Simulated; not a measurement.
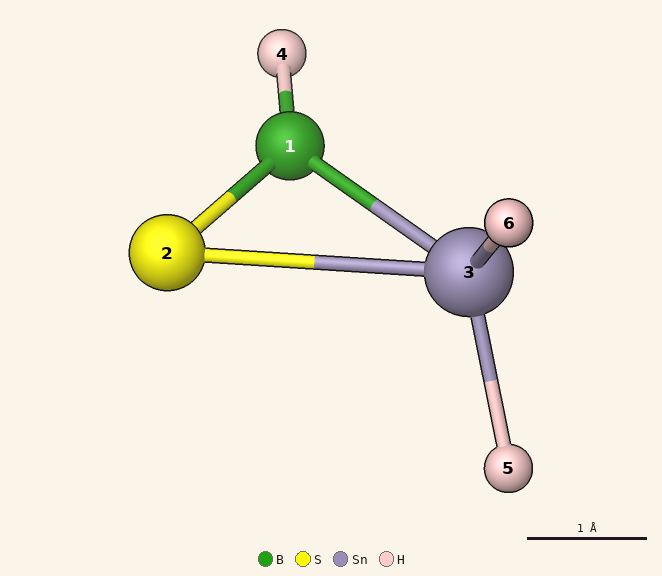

Orthographic view with a scale bar. The computed structure is the end point of a PBE0-D4/def2-TZVP optimisation. No frequency run is at hand to confirm it as a minimum.

Write Cartesian coordinates in Å in the frame of the picture: x to the right, y up, z towards the viewer, origin at the mean of the atomic positions.

```xyz
6
BH3SSn
B   -0.68   0.76  -0.87
S   -1.72  -0.14   0.16
Sn   0.83  -0.31   0.35
H   -0.75   1.54  -1.75
H    1.16  -1.97   0.14
H    1.17   0.11   1.97
```

Run time: the PBE0-D4/def2-TZVP run behind this (6 atoms in its input) took 19 s of wall time on 2 threads of Arm Neoverse V2. The host was shared, and the program was a development build.
